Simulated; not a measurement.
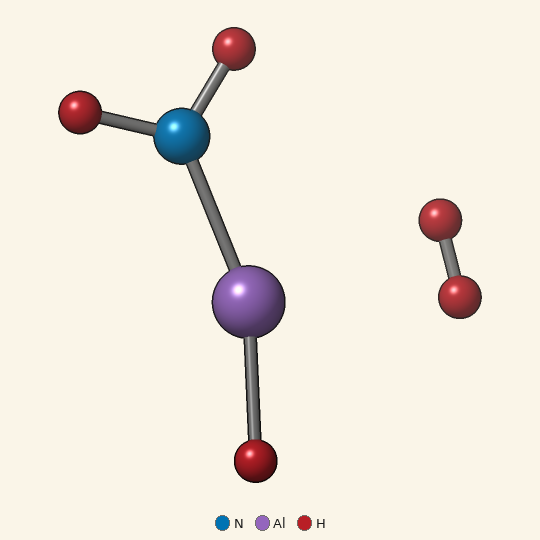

The species has charge +1 and is a spin singlet. The computed structure is the end point of a PBE0-D4/def2-TZVP optimisation. No frequency run is at hand to confirm it as a minimum. Properties computed with RKS PBE0-D4/def2-TZVPP.

### Estimate the HOMO energy (Kohn–Sham orbital).

−13.60 eV.

### Estimate the HOMO–LUMO gap.

7.09 eV.

### Estimate the dispersion correction.

−5.3 kJ/mol.

Timing: the PBE0-D4/def2-TZVPP run behind this (7 atoms in its input) needed 1.4 s of wall time on 2 threads of Arm Neoverse V2. The host was shared with other jobs. The program was a development build.
